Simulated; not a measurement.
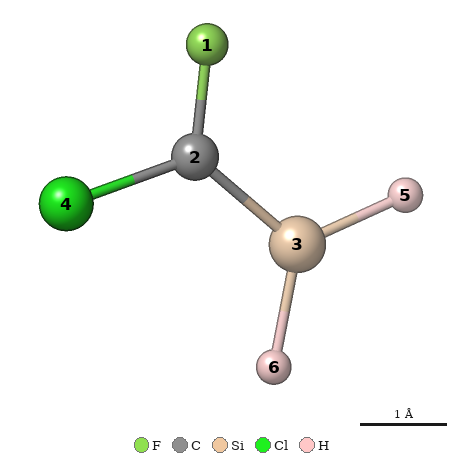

Orthographic view. Depth is shown by fading: the farther an atom, the more it takes the colour of the background. The computed structure is the end point of a PBE0-D4/def2-TZVP optimisation. No frequency run is at hand to confirm it as a minimum.

Write a Z-matrix (Å, degrees) in the order of the atom numbers, with these reference atoms: 2 to 1; 3 to 2, 1; 4 to 2, 1, 3; 5 to 3, 2, 1; 6 to 3, 5, 2.

```
F  
C    1   1.333
Si   2   1.727   1   123.8
Cl   2   1.712   1   112.1   3   180.0
H    3   1.472   2   119.7   1     0.0
H    3   1.469   5   121.7   2   180.0
```

The PBE0-D4/def2-TZVP run behind this (6 atoms in its input) took 37 s of wall time on 2 threads of Arm Neoverse V1. The host was shared with other jobs. The program was a development build.
